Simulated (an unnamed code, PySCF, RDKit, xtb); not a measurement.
# BSi2H5O2: from the formula to a structure, part 3 of 3

Task: start from the formula BSi2H5O2, draw up candidate structures, narrow them down in stages, and characterise the one that lies lowest at 298.15 K.

xtb, the unnamed code and PySCF; isolated molecules. The steps go on from the part before.

**14. Density, orbitals and dipole (PBE0/def2-TZVPD)**

The input, input.yaml:

```yaml
crystal:
  periodic: [false, false, false]
  atoms:
    - symbol: B
      position_ang: [-0.360956, 1.246840, -1.175551]
    - symbol: O
      position_ang: [0.523812, 0.252182, -0.853251]
    - symbol: O
      position_ang: [-1.099281, 1.866972, -0.202745]
    - symbol: Si
      position_ang: [0.696663, -0.206813, 0.775198]
    - symbol: Si
      position_ang: [-0.904858, 1.386610, 1.417086]
    - symbol: H
      position_ang: [-0.491168, 1.579833, -2.327049]
    - symbol: H
      position_ang: [0.343026, -1.645518, 0.935617]
    - symbol: H
      position_ang: [2.103482, 0.011101, 1.215690]
    - symbol: H
      position_ang: [-2.201020, 0.885675, 1.955315]
    - symbol: H
      position_ang: [-0.440552, 2.542302, 2.235289]
basis:
  gaussian:
    orbitals: def2-TZVPD
hamiltonian:
  xc: pbe0
output: {forces: true, orbitals: {seedname: orbitals}}
```

Launch:

```sh
$ dft run input.yaml --threads 2 --pin off --max-ram 4350MiB --events-out events.jsonl --progress --plain --runs-dir runs
```

Output, shortened:

```text
Warning: RAYON_NUM_THREADS=2 ignored (pool sized by the plan → 2); use --threads N
Functional definition: PBE0
  name "PBE0"
[...]
1380 factors; their error is unknown
[...]
mean field -20601.90060365 eV, -757.1058827145 hartree, gradient 4.7e-6 eV, S^2 0.000000; 0 other end points of the search recorded, 0 dependent functions left out
[...]
reference -20601.90064690 eV, -757.1058843037 hartree; 27, 27 occupied and 221, 221 virtual orbitals, 1380 factors
[...]
Atom 5 at    -0.491168     1.579833    -2.327049 Å, force     0.028045    -0.071676     0.247885 eV/Å
Atom 6 at     0.343026    -1.645518     0.935617 Å, force     0.045416     0.102740    -0.037232 eV/Å
Atom 7 at     2.103482     0.011101     1.215690 Å, force    -0.097065    -0.031403    -0.059917 eV/Å
Atom 8 at    -2.201020     0.885675     1.955315 Å, force     0.084341     0.064012    -0.052835 eV/Å
Atom 9 at    -0.440552     2.542302     2.235289 Å, force    -0.058169    -0.070107    -0.075495 eV/Å
Dipole moment:     0.046789    -0.119676     0.413848 e Å
```

Wall time 11 s (2 threads of Intel Xeon Platinum 8259CL at 2.50GHz (Skylake/Cascade Lake), shared host); peak memory 0.78 GiB.

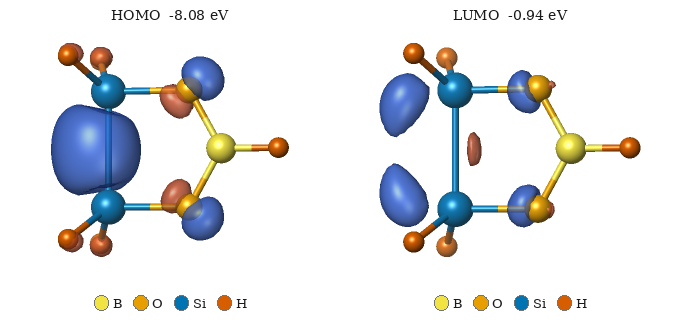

Frontier orbitals of this run, surfaces at ±0.2 Å^-3/2.

**15. Frequencies after a tight-binding relaxation (GFN2-xTB)**

The input, start.xyz:

```xyz
10
c640a
B     -0.360956     1.246840    -1.175551
O      0.523812     0.252182    -0.853251
O     -1.099281     1.866972    -0.202745
Si     0.696663    -0.206813     0.775198
Si    -0.904858     1.386610     1.417086
H     -0.491168     1.579833    -2.327049
H      0.343026    -1.645518     0.935617
H      2.103482     0.011101     1.215690
H     -2.201020     0.885675     1.955315
H     -0.440552     2.542302     2.235289
```

Launch:

```sh
$ xtb start.xyz --gfn 2 --ohess tight
```

Output, shortened:

```text
[...]
         ::                     SUMMARY                     ::
         :::::::::::::::::::::::::::::::::::::::::::::::::::::
         :: total energy             -15.563908904915 Eh    ::
         :: gradient norm              0.000312085975 Eh/a0 ::
         :: HOMO-LUMO gap              4.223075080627 eV    ::
         ::.................................................::
         :: SCC energy               -15.668709687215 Eh    ::
         :: -> isotropic ES            0.098217936568 Eh    ::
         :: -> anisotropic ES         -0.010600432609 Eh    ::
         :: -> anisotropic XC         -0.004666896118 Eh    ::
         :: -> dispersion             -0.006786997589 Eh    ::
         :: repulsion energy           0.104800782300 Eh    ::
         :: add. restraining           0.000000000000 Eh    ::
         :: total charge              -0.000000000000 e     ::
         :::::::::::::::::::::::::::::::::::::::::::::::::::::
[...]
          | TOTAL ENERGY              -15.563908904915 Eh   |
          | TOTAL ENTHALPY            -15.502262726606 Eh   |
          | TOTAL FREE ENERGY         -15.538563666331 Eh   |
          | GRADIENT NORM               0.000312151189 Eh/α |
[...]
```

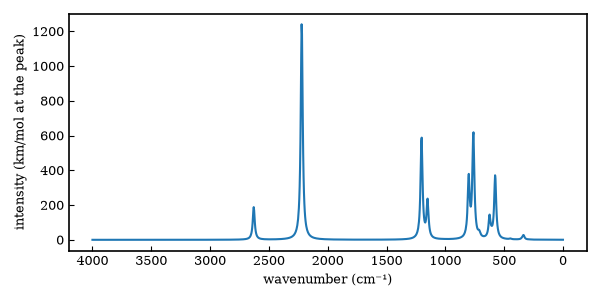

Harmonic infrared spectrum, unscaled, lines broadened by 10 cm⁻¹.

**16. Electronic excitations (TD-B3LYP/def2-SVPD)**

An in-house driver calls PySCF's response routines at TD-B3LYP/def2-SVPD; it has no typed input.

Output:

```text
coarse grid: 9608 points
cycle   1  E = -756.9034269623  dE =  5.150e-01  |g| = 9.577e-01  |ddm| = 4.273e+00
cycle   2  E = -756.4006034702  dE =  5.028e-01  |g| = 1.833e+00  |ddm| = 3.252e+00
cycle   3  E = -757.0774579182  dE = -6.769e-01  |g| = 6.329e-02  |ddm| = 2.331e+00
cycle   4  E = -757.0784698144  dE = -1.012e-03  |g| = 3.134e-02  |ddm| = 2.357e-01
cycle   5  E = -757.0787924932  dE = -3.227e-04  |g| = 3.330e-03  |ddm| = 7.054e-02
cycle   6  E = -757.0787956514  dE = -3.158e-06  |g| = 5.297e-04  |ddm| = 8.804e-03
final grid: 84336 points
cycle   7  E = -757.1913417226  dE = -1.927e-05  |g| = 1.067e-03  |ddm| = 5.531e-02
cycle   8  E = -757.1913418248  dE = -1.023e-07  |g| = 9.904e-04  |ddm| = 4.412e-03
cycle   9  E = -757.1913420449  dE = -2.201e-07  |g| = 3.599e-04  |ddm| = 1.661e-03
cycle  10  E = -757.1913420660  dE = -2.110e-08  |g| = 1.315e-04  |ddm| = 4.872e-04
cycle  11  E = -757.1913420696  dE = -3.522e-09  |g| = 2.071e-05  |ddm| = 1.901e-04
cycle  12  E = -757.1913420696  dE = -7.731e-11  |g| = 1.001e-05  |ddm| = 3.225e-05
converged SCF energy = -757.1913420696

Static polarisability (au): isotropic 71.797, principal 60.996 73.818 80.578

Singlet excitations
state   eV       nm        f      main configurations
  1   5.9194    209.5   0.03664   H->L 0.98
  2   6.6738    185.8   0.00000   H-1->L 0.99
  3   6.9567    178.2   0.04880   H->L+1 0.90
  4   7.1211    174.1   0.16155   H->L+2 0.85
  5   7.1873    172.5   0.00010   H->L+3 0.99
  6   7.2001    172.2   0.00499   H->L+4 0.91
  7   7.5604    164.0   0.02093   H-2->L 0.84
  8   7.5678    163.8   0.00445   H-4->L 0.76, H-1->L+2 0.21

Triplet excitations (Tamm-Dancoff, eV): 5.3157 6.0432 6.3128
```

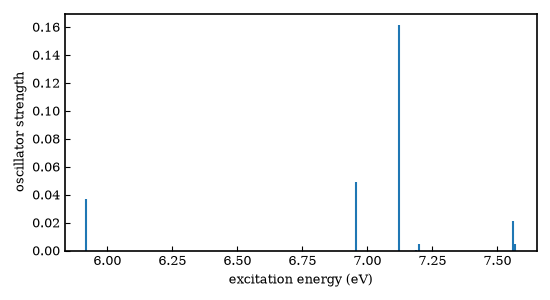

Vertical excitations as sticks.

The roots found:

```csv
excited state,energy (eV),strength
1,5.919,0.0366
2,6.674,0.0000
3,6.957,0.0488
4,7.121,0.1615
5,7.187,0.0001
6,7.200,0.0050
7,7.560,0.0209
8,7.568,0.0044
```

**17. NMR shieldings (GIAO PBE0/pcSseg-1)**

An in-house driver calls PySCF's response routines at GIAO PBE0/pcSseg-1; it has no typed input.

Output:

```text
coarse grid: 9608 points
cycle   1  E = -756.7716604046  dE =  5.292e-01  |g| = 9.086e-01  |ddm| = 2.883e+00
cycle   2  E = -756.4706498567  dE =  3.010e-01  |g| = 1.538e+00  |ddm| = 2.159e+00
cycle   3  E = -756.9204528345  dE = -4.498e-01  |g| = 5.342e-02  |ddm| = 1.582e+00
cycle   4  E = -756.9210745600  dE = -6.217e-04  |g| = 1.917e-02  |ddm| = 9.739e-02
cycle   5  E = -756.9211660290  dE = -9.147e-05  |g| = 2.383e-03  |ddm| = 2.697e-02
cycle   6  E = -756.9211676055  dE = -1.577e-06  |g| = 4.053e-04  |ddm| = 3.174e-03
final grid: 84336 points
cycle   7  E = -756.9675015895  dE = -1.377e-05  |g| = 7.758e-03  |ddm| = 1.283e-02
cycle   8  E = -756.9674873802  dE =  1.421e-05  |g| = 1.188e-02  |ddm| = 1.244e-02
cycle   9  E = -756.9675112777  dE = -2.390e-05  |g| = 4.345e-04  |ddm| = 8.484e-03
cycle  10  E = -756.9675113216  dE = -4.386e-08  |g| = 9.717e-05  |ddm| = 6.505e-04
cycle  11  E = -756.9675113239  dE = -2.353e-09  |g| = 2.105e-05  |ddm| = 1.084e-04
cycle  12  E = -756.9675113240  dE = -3.433e-11  |g| = 1.651e-05  |ddm| = 2.739e-05
converged SCF energy = -756.9675113240

GIAO shielding tensors (ppm)
atom      isotropic    diamagn.    paramagn.     s11        s22        s33       span
  0 B       72.401     197.335    -124.934     63.671     68.130     85.403     21.731
  1 O      201.494     398.212    -196.718     83.467    190.719    330.295    246.828
  2 O      201.490     397.191    -195.701     83.469    190.715    330.286    246.816
  3 Si     373.582     879.402    -505.820    331.379    333.115    456.252    124.874
  4 Si     373.578     879.446    -505.868    331.374    333.112    456.247    124.873
  5 H       26.835      28.840      -2.004     23.616     25.710     31.181      7.565
  6 H       26.146      29.001      -2.855     23.224     24.182     31.032      7.807
  7 H       26.146      28.507      -2.361     23.224     24.182     31.032      7.807
  8 H       26.146      28.891      -2.745     23.224     24.182     31.031      7.807
  9 H       26.146      28.396      -2.250     23.224     24.182     31.032      7.807
```

Isotropic shieldings, averaged over atoms that the bond graph makes equivalent (absolute, not shifts):

```csv
atoms,shielding (ppm)
B1,72.4
"O2, O3",201.5
"Si4, Si5",373.6
H6,26.84
"H7, H8, H9, H10",26.15
```

**18. The cation at the same geometry (PBE0/def2-TZVPD)**

input.yaml: that of step 14 with these lines changed.

```diff
@@ -26,4 +26,7 @@
     orbitals: def2-TZVPD
+total_charge: 1
+magnetization:
+  spin_polarized: true
+  initial_magnetization: 1
 hamiltonian:
   xc: pbe0
-output: {forces: true, orbitals: {seedname: orbitals}}
```

Launch:

```sh
$ dft run input.yaml --threads 2 --pin off --max-ram 4350MiB --events-out events.jsonl --progress --plain --runs-dir runs
```

Output, shortened:

```text
Warning: RAYON_NUM_THREADS=2 ignored (pool sized by the plan → 2); use --threads N
[... 2 set-up lines as earlier in the session ...]
[...]
1380 factors; their error is unknown
[...]
mean field -20591.82230653 eV, -756.7355121264 hartree, gradient 2.7e-5 eV, S^2 0.753941; 2 other end points of the search recorded, 0 dependent functions left out
reference -20591.82235091 eV, -756.7355137574 hartree; 27, 26 occupied and 221, 222 virtual orbitals, 1380 factors
Total energy: -20591.82235091 eV, -756.7355137574 hartree
```

Wall time 20 s (2 threads of Intel Xeon Platinum 8259CL at 2.50GHz (Skylake/Cascade Lake), shared host); peak memory 0.92 GiB.

Difference from the parent: 10.08 eV.

**19. The anion at the same geometry (PBE0/def2-TZVPD)**

The input, input.yaml:

```yaml
basis:
  gaussian:
    orbitals: def2-TZVPD
crystal:
  periodic: [false, false, false]
  atoms:
    - {symbol: B, position_ang: [-0.360956, 1.246840, -1.175551]}
    - {symbol: O, position_ang: [0.523812, 0.252182, -0.853251]}
    - {symbol: O, position_ang: [-1.099281, 1.866972, -0.202745]}
    - {symbol: Si, position_ang: [0.696663, -0.206813, 0.775198]}
    - {symbol: Si, position_ang: [-0.904858, 1.386610, 1.417086]}
    - {symbol: H, position_ang: [-0.491168, 1.579833, -2.327049]}
    - {symbol: H, position_ang: [0.343026, -1.645518, 0.935617]}
    - {symbol: H, position_ang: [2.103482, 0.011101, 1.215690]}
    - {symbol: H, position_ang: [-2.201020, 0.885675, 1.955315]}
    - {symbol: H, position_ang: [-0.440552, 2.542302, 2.235289]}
total_charge: -1
magnetization:
  spin_polarized: true
  initial_magnetization: 1
hamiltonian:
  xc: {name: PBE0}
scf:
  lower_state_search: "off"
```

Launch:

```sh
$ dft run input.yaml --threads 2 --pin off --max-ram 4350MiB --events-out events.jsonl --progress --plain --runs-dir runs
```

Output, shortened:

```text
Warning: RAYON_NUM_THREADS=2 ignored (pool sized by the plan → 2); use --threads N
[... 2 set-up lines as earlier in the session ...]
[...]
1380 factors; their error is unknown
[...]
mean field -20601.47693550 eV, -757.0903131972 hartree, gradient 3.3e-6 eV, S^2 0.751174; 0 other end points of the search recorded, 0 dependent functions left out
reference -20601.47698621 eV, -757.0903150607 hartree; 28, 27 occupied and 220, 221 virtual orbitals, 1380 factors
Total energy: -20601.47698621 eV, -757.0903150607 hartree
Checks for a lower state left out: stability, starts, cluster_reference, orbital_swaps, neighbouring_geometries, increment
```

Run time: 12 s. Hardware: 2 threads of Intel Xeon Platinum 8259CL at 2.50GHz (Skylake/Cascade Lake), shared host; peak memory 0.84 GiB.

Parent less the species with the added electron: -0.42 eV. The extra electron isn't bound at this geometry, so the number measures the basis, not the molecule.

**20. The triplet at the same geometry (PBE0/def2-TZVPD)**

input.yaml: that of step 19 with these lines changed.

```diff
@@ -1,4 +1 @@
-basis:
-  gaussian:
-    orbitals: def2-TZVPD
 crystal:
@@ -16,9 +13,5 @@
     - {symbol: H, position_ang: [-0.440552, 2.542302, 2.235289]}
-total_charge: -1
-magnetization:
-  spin_polarized: true
-  initial_magnetization: 1
-hamiltonian:
-  xc: {name: PBE0}
-scf:
-  lower_state_search: "off"
+basis:
+  gaussian: {orbitals: def2-TZVPD}
+magnetization: {spin_polarized: true, initial_magnetization: 2}
+hamiltonian: {xc: {name: PBE0}}
```

Launch:

```sh
$ dft run input.yaml --threads 2 --pin off --max-ram 4350MiB --events-out events.jsonl --progress --plain --runs-dir runs
```

Output, shortened:

```text
Warning: RAYON_NUM_THREADS=2 ignored (pool sized by the plan → 2); use --threads N
[... 2 set-up lines as earlier in the session ...]
[...]
1380 factors; their error is unknown
[...]
mean field -20596.79814938 eV, -756.9183709784 hartree, gradient 2.5e-5 eV, S^2 2.004009; 4 other end points of the search recorded, 0 dependent functions left out
reference -20596.79821288 eV, -756.9183733120 hartree; 28, 26 occupied and 220, 222 virtual orbitals, 1380 factors
Total energy: -20596.79821288 eV, -756.9183733120 hartree
```

Run time: 27 s. Hardware: 2 threads of Intel Xeon Platinum 8259CL at 2.50GHz (Skylake/Cascade Lake), shared host; peak memory 0.92 GiB.

It lies 5.10 eV above the singlet.

**21. Summary of results**

The summary covers parts 1 to 3.

| quantity | value |
| --- | --- |
| lowest structure found | B1O[SiH2][SiH2]O1, singlet, C2v |
| next finalist | B1O[SiH2]O[SiH2]1, singlet, 6.3 kcal/mol higher in G |
| share at equilibrium, among the finalists | 100.0 % |
| funnel | 128 starts, 118 minima at GFN2-xTB, 12 screening runs, 1 rescued, 3 relaxed, 3 ranked |
| harmonic wavenumbers, lowest and highest (PBE0-D3(BJ)/def2-SVP) | 132 and 2662 cm⁻¹ |
| rotational constants, same geometry | 0.1539, 0.1181, 0.07013 cm⁻¹ |
| dipole moment (PBE0/def2-TZVPD) | 2.08 D |
| HOMO energy (PBE0/def2-TZVPD) | -8.08 eV |
| LUMO energy (PBE0/def2-TZVPD) | -0.94 eV |
| HOMO–LUMO gap (PBE0/def2-TZVPD) | 7.14 eV |
| lowest excitation (TD-B3LYP/def2-SVPD) | 5.92 eV (f = 0.037) |
| strongest of the states computed, same level | 7.12 eV (f = 0.162) |
| lowest triplet excitation, same level, Tamm-Dancoff | 5.32 eV |
| vertical ionisation energy | 10.08 eV |
| vertical electron affinity | -0.42 eV (unbound: the value depends on the basis) |
| vertical triplet less singlet | +5.10 eV |

The search ends on `B1O[SiH2][SiH2]O1`. Among the finalists first place is clear (6.3 kcal/mol); structures outside the list aren't covered. GFN2-xTB, HF/STO-3G, r2SCAN-D4/def2-SVP, PBE0-D3(BJ)/def2-SVP, HF/def2-SVP and MP2/def2-SVP already put its bonding pattern lowest among the structures in one piece. The search is not exhaustive (a finite list of starts, one conformer a finalist), so a lower isomer can't be ruled out. Patterns outside the rules of the enumeration were met only by chance.
